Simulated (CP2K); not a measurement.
# Near-edge X-ray absorption of dimethyl disulfide by TDDFT

Aim: the absorption lines of gas-phase dimethyl disulfide (C K edge), atom by atom, and how they depend on functional, basis and the core-level correction.

Program: CP2K 2026.2. Level of theory: linear-response TDDFT with core-valence separation, all-electron GAPW. Results are calculated unless marked as measured.

### 1. The starting structure

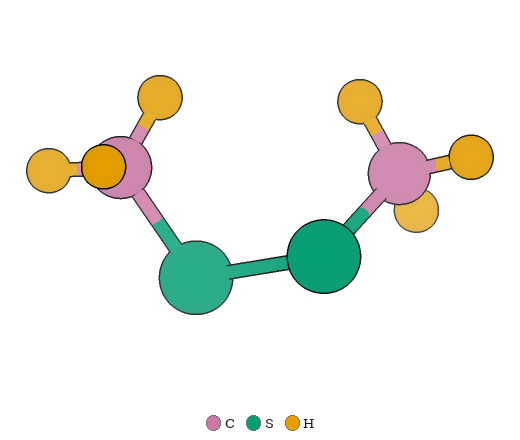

Start, viewed tilted; carbon pink, sulfur teal, hydrogen orange.

Bond lengths: C1–S2 1.810 Å, S2–S3 2.057 Å, S3–C4 1.810 Å, C1–H5 1.093 Å, C1–H6 1.093 Å, C1–H7 1.093 Å, C4–H8 1.093 Å, C4–H9 1.093 Å, C4–H10 1.093 Å. Angles: C1–S2–S3 102.0°, S2–C1–H5 110.6°, S2–C1–H6 109.0°, S2–C1–H7 110.7°, H5–C1–H6 108.3°, H5–C1–H7 109.9°, H6–C1–H7 108.3°, S2–S3–C4 101.9°, S3–C4–H8 110.6°, S3–C4–H9 109.0°, S3–C4–H10 110.7°, H8–C4–H9 108.3°, H8–C4–H10 110.0°, H9–C4–H10 108.2°.

### 2. Geometry

The start structure is a rough guess, built from the bonding pattern.

The input, run.inp:

```
&GLOBAL
  PROJECT mol
  RUN_TYPE GEO_OPT
  PRINT_LEVEL LOW
  PREFERRED_DIAG_LIBRARY SCALAPACK
&END GLOBAL
&MOTION
  &GEO_OPT
    OPTIMIZER BFGS
    MAX_ITER 60
    MAX_FORCE 6.0E-4
    MAX_DR 6.0E-3
    RMS_DR 3.0E-3
  &END GEO_OPT
&END MOTION
&FORCE_EVAL
  &DFT
    BASIS_SET_FILE_NAME BASIS_MOLOPT_UZH
    POTENTIAL_FILE_NAME POTENTIAL_UZH
    CHARGE 0
    &MGRID
      CUTOFF 320
      REL_CUTOFF 40
    &END MGRID
    &SCF
      EPS_SCF 1.0E-6
      MAX_SCF 60
    &END SCF
    &XC
      &XC_FUNCTIONAL PBE
      &END XC_FUNCTIONAL
    &END XC
  &END DFT
  &SUBSYS
    &CELL
      ABC 13 13 13
      PERIODIC XYZ
    &END CELL
    &TOPOLOGY
      &CENTER_COORDINATES
      &END CENTER_COORDINATES
    &END TOPOLOGY
    &COORD
      C     1.810300   -0.324600   -0.144300
      S     0.699600    0.431000   -1.357400
      S    -0.615700    1.454600   -0.151200
      C    -1.817300    0.167900    0.269600
      H     2.306400    0.444100    0.454300
      H     2.578000   -0.896200   -0.673000
      H     1.262100   -1.009300    0.508100
      H    -2.296500   -0.220900   -0.632900
      H    -2.591100    0.600100    0.909900
      H    -1.335800   -0.646700    0.816900
    &END COORD
    &KIND C
      BASIS_SET TZV2P-MOLOPT-PBE-GTH-q4
      POTENTIAL GTH-PBE-q4
    &END KIND
    &KIND S
      BASIS_SET TZV2P-MOLOPT-PBE-GTH-q6
      POTENTIAL GTH-PBE-q6
    &END KIND
    &KIND H
      BASIS_SET TZV2P-MOLOPT-PBE-GTH-q1
      POTENTIAL GTH-PBE-q1
    &END KIND
  &END SUBSYS
&END FORCE_EVAL
```

On the command line:

```bash
$ OMP_NUM_THREADS=4 cp2k.psmp -i run.inp -o run.out
```

Numbers of over 12 decimals in the logs are rounded to 6 here.

Log:

```text
 [... set-up and first SCF ...]
    14 DIIS/Diag.  0.25E-06    0.9     0.00000033       -35.3643319762 -2.49E-12
  *** SCF run converged in    14 steps ***
  Electronic density on regular grids:        -25.9999999998        0.0000000002
  Core density on regular grids:               25.9999999976       -0.0000000024
  Total charge density on r-space grids:       -0.0000000022
  Total charge density g-space grids:          -0.0000000022
  Overlap energy of the core charge distribution:               1.76948e-06
[...]
Total charge density on r-space grids:       -0.0000000025
  Total charge density g-space grids:          -0.0000000025
  Overlap energy of the core charge distribution:               1.59244e-06
  Self energy of the core charge distribution:                -83.447122
  Core Hamiltonian energy:                                     22.078803
  Hartree energy:                                              36.121017
  Exchange-correlation energy:                                -10.117859
  Total energy:                                               -35.365159
 ENERGY| Total FORCE_EVAL ( QS ) energy [hartree]            -35.365159
```

The job ended after 2.2 min (4 threads of Arm Neoverse V2, shared host; peak memory 1.2 GiB).

The optimisation converged. Bond lengths (Å): C1–S2 1.825, S2–S3 2.038, S3–C4 1.825, C–H 1.096 to 1.100.

### 3. C K edge, PBEh(45%), aug-cc-pVDZ

One atom of each bonding pattern is excited: C1 (bonded to S and 3 H), counted 2 times.

The input, run.inp:

```
&GLOBAL
  PROJECT mol
  RUN_TYPE ENERGY
  PRINT_LEVEL LOW
  PREFERRED_DIAG_LIBRARY SCALAPACK
&END GLOBAL
&FORCE_EVAL
  &DFT
    BASIS_SET_FILE_NAME EMSL_BASIS_SETS
    POTENTIAL_FILE_NAME POTENTIAL
    AUTO_BASIS RI_XAS MEDIUM
    CHARGE 0
    &MGRID
      CUTOFF 300
      REL_CUTOFF 50
      NGRIDS 5
    &END MGRID
    &QS
      METHOD GAPW
    &END QS
    &POISSON
      PERIODIC NONE
      PSOLVER WAVELET
    &END POISSON
    &SCF
      SCF_GUESS ATOMIC
      EPS_SCF 1.0E-07
      MAX_SCF 60
    &END SCF
    &XC
      &XC_FUNCTIONAL
        &HYB_GGA_XC_PBEH
          _BETA 0.45
        &END HYB_GGA_XC_PBEH
      &END XC_FUNCTIONAL
      &HF
        FRACTION 0.45
        &MEMORY
          MAX_MEMORY 6000
        &END MEMORY
      &END HF
    &END XC
    &XAS_TDP
      &DONOR_STATES
        DEFINE_EXCITED BY_INDEX
        ATOM_LIST 1
        STATE_TYPES 1s
        N_SEARCH 12
        LOCALIZE
      &END DONOR_STATES
      TAMM_DANCOFF T
      N_EXCITED 30
      GRID C 150 200
      &KERNEL
        RI_REGION 3
        &XC_FUNCTIONAL
          &HYB_GGA_XC_PBEH
            _BETA 0.45
          &END HYB_GGA_XC_PBEH
        &END XC_FUNCTIONAL
        &EXACT_EXCHANGE
          FRACTION 0.45
        &END EXACT_EXCHANGE
      &END KERNEL
    &END XAS_TDP
    &LOCALIZE
    &END LOCALIZE
  &END DFT
  &SUBSYS
    &CELL
      ABC 14 14 14
      PERIODIC NONE
    &END CELL
    &TOPOLOGY
      &CENTER_COORDINATES
      &END CENTER_COORDINATES
    &END TOPOLOGY
    &COORD
      C     1.879381   -0.322000   -0.135883
      S     0.705397    0.421491   -1.318961
      S    -0.631311    1.413087   -0.142993
      C    -1.886061    0.153974    0.269886
      H     2.356798    0.452924    0.474147
      H     2.641277   -0.828171   -0.746126
      H     1.385259   -1.062809    0.503684
      H    -2.344480   -0.248179   -0.640445
      H    -2.650281    0.674779    0.864754
      H    -1.455979   -0.655097    0.871937
    &END COORD
    &KIND C
      BASIS_SET aug-cc-pVDZ
      POTENTIAL ALL
    &END KIND
    &KIND S
      BASIS_SET aug-cc-pVDZ
      POTENTIAL ALL
    &END KIND
    &KIND H
      BASIS_SET aug-cc-pVDZ
      POTENTIAL ALL
    &END KIND
  &END SUBSYS
&END FORCE_EVAL
```

Log:

```text
[banner, memory and clock lines left out]
 [... set-up lines ...]
 [... banner ...]
 TOTAL NUMBERS AND MAXIMUM NUMBERS
  Total number of            - Atomic kinds:                                   3
                             - Atoms:                                         10
                             - Shell sets:                                    62
                             - Shells:                                        70
                             - Primitive Cartesian functions:                124
                             - Cartesian basis functions:                    162
                             - Spherical basis functions:                    154
  Maximum angular momentum of the orbital basis functions:                     2
 SCF PARAMETERS         Density guess:                                    ATOMIC
                        max_scf:                                              60
                        max_scf_history:                                       0
                        max_diis:                                              4
                        eps_scf:                                        1.00E-07
                        eps_scf_history:                                0.00E+00
                        eps_diis:                                       1.00E-01
                        eps_eigval:                                     1.00E-05
                        level_shift [a.u.]:                             0.000000
                        Mixing method:                           DIRECT_P_MIXING
                        No outer SCF
 Extrapolation method: initial_guess
 Number of electrons:                                                         50
 Number of occupied orbitals:                                                 25
 Number of molecular orbitals:                                                25
 Number of orbital functions:                                                154
 Number of independent orbital functions:                                    154
 SCF WAVEFUNCTION OPTIMIZATION
  Step     Update method      Time    Convergence         Total energy    Change
     1 P_Mix/Diag. 0.40E+00    7.4     0.41974151      -876.5966888460 -8.77E+02
     2 P_Mix/Diag. 0.40E+00    2.6     0.26906402      -876.2008286091  3.96E-01
     3 P_Mix/Diag. 0.40E+00    2.4     0.15929864      -876.0402682960  1.61E-01
     4 P_Mix/Diag. 0.40E+00    2.3     0.09328022      -875.9732748165  6.70E-02
     5 DIIS/Diag.  0.57E-02    2.4     0.05169689      -875.9439953731  2.93E-02
     6 DIIS/Diag.  0.95E-03    2.1     0.00281039      -875.9163183926  2.77E-02
     7 DIIS/Diag.  0.52E-03    2.2     0.00022791      -875.9163233928 -5.00E-06
     8 DIIS/Diag.  0.37E-03    2.0     0.00015979      -875.9163238196 -4.27E-07
     9 DIIS/Diag.  0.75E-04    2.0     0.00005262      -875.9163239510 -1.31E-07
    10 DIIS/Diag.  0.13E-04    2.1     0.00000617      -875.9163239612 -1.02E-08
    11 DIIS/Diag.  0.41E-05    2.1     0.00000339      -875.9163239615 -3.35E-10
    12 DIIS/Diag.  0.13E-05    2.0     0.00000091      -875.9163239616 -9.27E-11
    13 DIIS/Diag.  0.64E-06    2.0     0.00000053      -875.9163239616 -5.12E-12
    14 DIIS/Diag.  0.20E-06    2.0     0.00000005      -875.9163239616  5.68E-13
  *** SCF run converged in    14 steps ***
  Electronic density on regular grids:        -32.3834424847       17.6165575153
  Core density on regular grids:               50.0000000000       -0.0000000000
  Hard and soft densities (Lebedev):         -135.8012423229     -118.1846846644
  Total Rho_soft + Rho1_hard - Rho1_soft      -50.0000001432
  Total charge density (r-space):              -0.0000001432
  Total Rho_soft + Rho0_soft (g-space):         0.0000001597
  Overlap energy of the core charge distribution:               4.3915e-06
  Self energy of the core charge distribution:               -410.575321
  Core Hamiltonian energy:                                   -468.425515
  Hartree energy:                                             118.308312
  Exchange-correlation energy:                                 -9.383352
  Hartree-Fock Exchange energy:                               -28.144312
  GAPW| Exc from hard and soft atomic rho1:                   -26.640690
  GAPW| local Eh = 1 center integrals:                        -51.055451
  Total energy:                                              -875.916324
  !===========================================================================!
  !                              XAS TDP                                      !
  !    Starting TDDFPT driven X-rays absorption spectroscopy calculations     !
  !===========================================================================!
  # Create and initialize the XAS_TDP environment
 LOCALIZE| The spread relative to a set of orbitals is computed
 LOCALIZE| Orbitals to be localized: Those with index between          1 and       12
 LOCALIZE| Spread defined by the Berry phase operator
 LOCALIZE| Optimal unitary transformation generated by Jacobi algorithm
  XAS_TDP| Reference calculation: Restricted Closed-Shell Kohn-Sham
  XAS_TDP| Tamm-Dancoff Approximation (TDA): On
  XAS_TDP| Transition Dipole Representation: VELOCITY
  XAS_TDP| EPS_PGF_XAS: 1.0E-05 (= EPS_PGF_ORB)
  XAS_TDP| EPS_FILTER: 1.0E-10
  XAS_TDP| Radial Grid(s) Info: Kind,  na,  nr
                                   C, 150, 200
  XAS_TDP| RI Region's Radius:  3.00 Ang
  XAS_TDP| XC Kernel Functional(s) used for the kernel:
 [... set-up lines ...]
  XAS_TDP| Exact Exchange Kernel: Yes
  EXACT_EXCHANGE| Scale: 0.450
  EXACT_EXCHANGE| Potential : Coulomb
  EXACT_EXCHANGE| EPS_SCREENING: 1.0E-08
  XAS_TDP| Overlap matrix occupation:  1.00
  # Localizing core orbitals for better identification
    Spread Functional     sum_in -w_i ln(|z_in|^2)    sum_in w_i(1-|z_in|^2)
                          sum_in w_i(1-|z_in|^2)/n
    Initial Spread (Berry) :                24.6163525575       23.8044998867
                                             1.9837083239
    Localization by iterative Jacobi rotation
    Localization  for spin   1 converged in   4008 iterations
    Spread Functional     sum_in -w_i ln(|z_in|^2)    sum_in w_i(1-|z_in|^2)
                          sum_in w_i(1-|z_in|^2)/n
    Total Spread (Berry) :                   1.8101649391        1.8069972687
                                             0.1505831057
  # Diagonalize localized MOs wrt the KS matrix in the subspace of each excited
    atom for better donor state identification.
  # Assign the relevant subset of the   12  lowest energy MOs to excited atoms
                    Associated    Associated        Distance to   MO spread (Ang^2)
  Spin  MO index    atom index     atom kind    MO center (Ang)   -w_i ln(|z_ij|^2)
     1         3             1             C          9.790E-06           2.756E-02
  # Integrating the xc kernel on the atomic grids ...
      Excited atom, natoms in RI_REGION:
                 1                    5
  # Computing the RI 3-center Coulomb integrals ...
  # Computing the RI 3-center Exchange integrals for batch    1(/   1) of 1 atoms of kind: C
  # Start of calculations for donor state of type 1s for atom   1 of kind C
    The following localized MO(s) have been associated with the donor state(s)
    based on the overlap with the components of a minimal STO basis:
                                             Spin   MO index     overlap(sum)
                                                1          3          0.99255
    The next best overlap for spin 1 is 0.00000 for MO with index    1
    Mulliken population analysis retricted to the associated MO(s) yields:
                                                  Spin  MO index     charge
                                                     1         3      0.992
    Calculations done:
    First singlet XAS excitation energy (eV):                283.667475
  !===========================================================================!
  !     End of TDDFPT driven X-rays absorption spectroscopy calculations      !
  !===========================================================================!
 ENERGY| Total FORCE_EVAL ( QS ) energy [hartree]           -875.916324
```

The job ended after 42 s (4 threads; peak memory 2.1 GiB).

154 basis functions. The leading line of an atom is its first one with 35 % of the strongest within 2.5 eV of its lowest line over the strength cut. The first lines with a strength over 0.0015, states within 0.01 eV together:

| atom | energy (eV) | states | strength, one atom |
| --- | --- | --- | --- |
| C1 (bonded to S and 3 H), 2 alike | 283.67 | 1 | 0.0422 |
|  | 284.72 | 1 | 0.0070 |
|  | 285.20 | 1 | 0.0199 |
|  | 285.29 | 1 | 0.0226 |
|  | 286.06 | 1 | 0.0046 |
|  | 286.23 | 1 | 0.0038 |
|  | 286.66 | 1 | 0.0027 |

On this uncorrected scale the thresholds (GW2X ionisation energy less its shift, from the run below) lie at C1 286.7 eV; lines above them are discretised continuum.

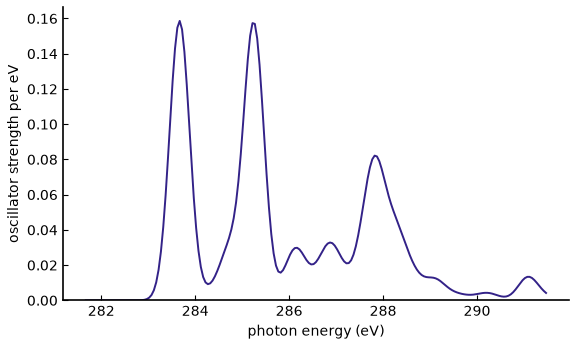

The C K spectrum of all atoms, Gaussian full width 0.5 eV.

### 4. GW2X correction, C K edge

Changed: GW2X switched on. The orbitals of the earlier run with this functional and basis are copied in, so most of the SCF is skipped.

run.inp, as its differences from that of step 3:

```diff
@@ -25,3 +25,3 @@
     &SCF
-      SCF_GUESS ATOMIC
+      SCF_GUESS RESTART
       EPS_SCF 1.0E-07
@@ -64,2 +64,4 @@
       &END KERNEL
+      &GW2X
+      &END GW2X
     &END XAS_TDP
```

Log:

```text
 [... SCF ...]
 Total energy:                                              -875.916324
 [...]
  # Start of calculations for donor state of type 1s for atom   1 of kind C
    The following localized MO(s) have been associated with the donor state(s)
    based on the overlap with the components of a minimal STO basis:
                                             Spin   MO index     overlap(sum)
                                                1          3          0.99255
    The next best overlap for spin 1 is 0.00000 for MO with index    1
    Mulliken population analysis retricted to the associated MO(s) yields:
                                                  Spin  MO index     charge
                                                     1         3      0.992
    - GW2X correction for donor MO with spin  1 and MO index    3:
                             iteration                convergence (eV)
                                     1                       11.460683
                                     2                        1.744674
                                     3                        0.017908
                                     4                        0.000002
      Final GW2X shift for this donor MO (eV):   5.867830
    Calculations done:
    First singlet XAS excitation energy (eV):                289.535309
    Ionization potentials for XPS (GW2X):                    292.563180
  !===========================================================================!
  !     End of TDDFPT driven X-rays absorption spectroscopy calculations      !
  !===========================================================================!
 ENERGY| Total FORCE_EVAL ( QS ) energy [hartree]           -874.290886
```

Wall time 14 s (4 threads); peak memory 2 GiB; 33 s of CPU time.

The closing ENERGY line (-874.291 Ha) differs from the SCF total energy (-875.916 Ha); it is printed after the GW2X step and isn't used here.

Against PBEh(45%) in aug-cc-pVDZ, the leading line moves by +5.87 eV, to 289.54 eV.

| atom | GW2X shift (eV) | core ionisation energy (eV) | leading line (eV) | term value (eV) |
| --- | --- | --- | --- | --- |
| C1 | 5.87 | 292.56 | 289.54 | 3.02 |

### 5. Another basis, C K edge

Changed: basis from aug-cc-pVDZ to aug-pc-1.

run.inp, as its differences from that of step 3:

```diff
@@ -90,3 +90,3 @@
     &KIND C
-      BASIS_SET aug-cc-pVDZ
+      BASIS_SET aug-pc-1
       POTENTIAL ALL
@@ -94,3 +94,3 @@
     &KIND S
-      BASIS_SET aug-cc-pVDZ
+      BASIS_SET aug-pc-1
       POTENTIAL ALL
@@ -98,3 +98,3 @@
     &KIND H
-      BASIS_SET aug-cc-pVDZ
+      BASIS_SET aug-pc-1
       POTENTIAL ALL
```

Log:

```text
 [... SCF ...]
 Total energy:                                              -875.881311
 [...]
  # Start of calculations for donor state of type 1s for atom   1 of kind C
    The following localized MO(s) have been associated with the donor state(s)
    based on the overlap with the components of a minimal STO basis:
                                             Spin   MO index     overlap(sum)
                                                1          3          0.99595
    The next best overlap for spin 1 is 0.00000 for MO with index    1
    Mulliken population analysis retricted to the associated MO(s) yields:
                                                  Spin  MO index     charge
                                                     1         3      0.996
    Calculations done:
    First singlet XAS excitation energy (eV):                283.365576
  !===========================================================================!
  !     End of TDDFPT driven X-rays absorption spectroscopy calculations      !
  !===========================================================================!
 ENERGY| Total FORCE_EVAL ( QS ) energy [hartree]           -875.881311
```

Wall time 41 s (4 threads); peak memory 2 GiB; 94 s of CPU time.

Against PBEh(45%) in aug-cc-pVDZ, the leading line moves by -0.30 eV, to 283.37 eV.

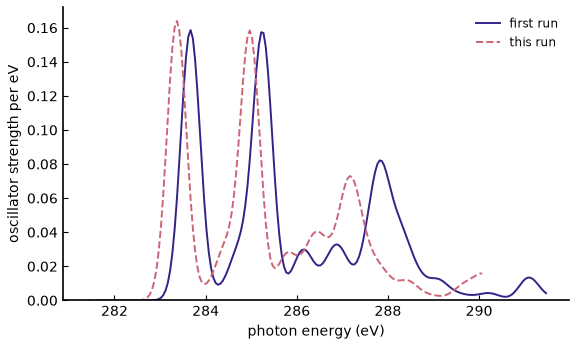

This run beside the first.

(Part 1 of 2 ends here.)

[Banner, clock and machine lines of the logs are left out without a mark of their own.]

[Logs are printed without paths, hosts, clocks, repeated set-up lines and the standing remarks that a program may print on its own settings, such as how far it seeks lower states.]

[Hosts, paths, dates, database ids (printed as entryN), source tags and the programs' standing remarks are cut or masked in the printed files.]
